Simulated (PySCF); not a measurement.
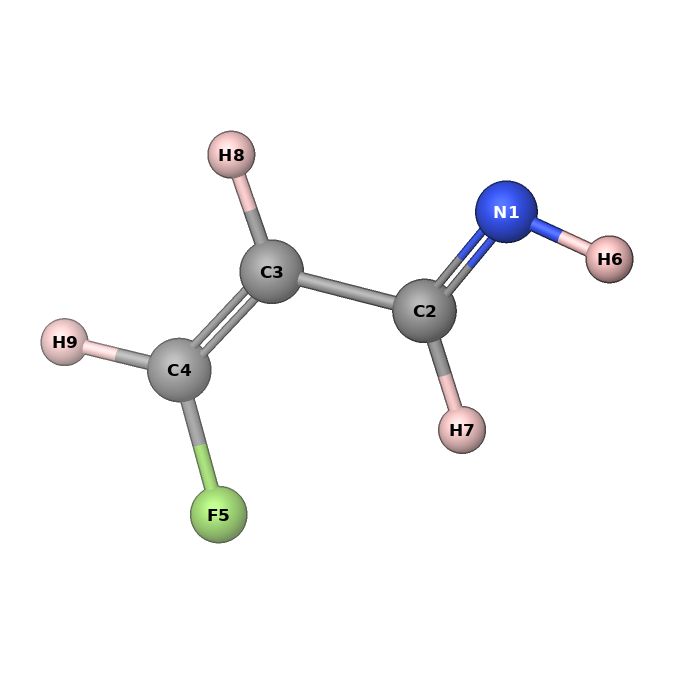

Depth is shown by fading: the farther an atom, the more it takes the colour of the background. Computed geometry: PBE0-D3(BJ)/def2-SVP optimisation. No frequency run is at hand to confirm it as a minimum.

Which atoms or bonds are stereogenic?

Answer. Double bonds: N1=C2, C3=C4.

What are the Cahn–Ingold–Prelog descriptors?

Answer. N1=C2: E; C3=C4: Z.

Write the isomeric SMILES.

Answer. [H]/N=C/C=C\F

Run time: the PBE0-D3(BJ)/def2-SVP geometry optimisation behind this (9 atoms in its input) took 11 s (wall time) on one thread (processor not recorded).
